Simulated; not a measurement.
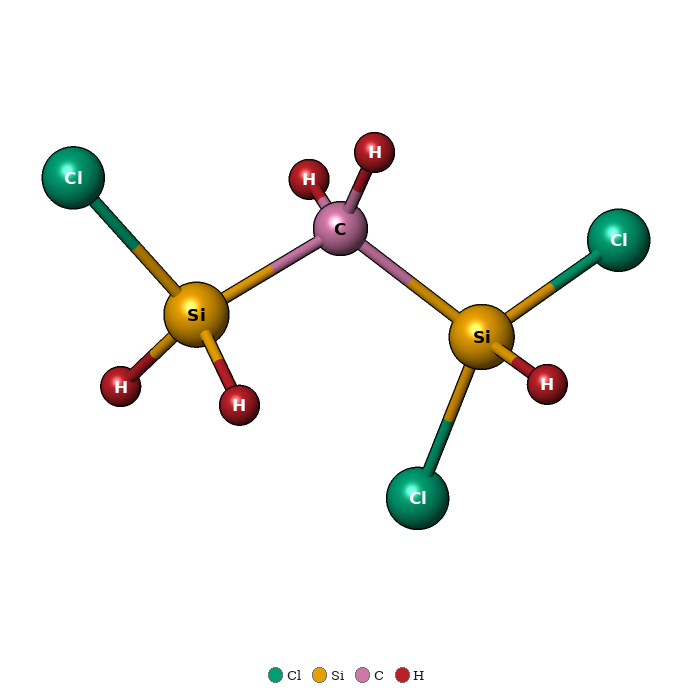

Harmonic vibrations computed with RKS PBE0-D4/def2-TZVP at a stationary point of the same level.

Is this a minimum or a saddle point?

Answer. A minimum: no imaginary frequency, and the lowest mode lies at 33 cm⁻¹.

How many vibrational modes are there, and where do they lie?

Answer. 27 modes: 33, 51, 76, 138, 178, 220, 255, 482, 508, 546, 587, 651, 685, 736, 781, 799, 839, 863, 951, 1015, 1063, 1382, 2242, 2266, 2270, 3057, 3120 cm⁻¹.

Cost: the PBE0-D4/def2-TZVP vibrational analysis behind this (11 atoms in its input) took 69 s on one NVIDIA H100 GPU, with 2 threads of AMD EPYC 7R13. The host and GPU were shared, and the program was a development build.
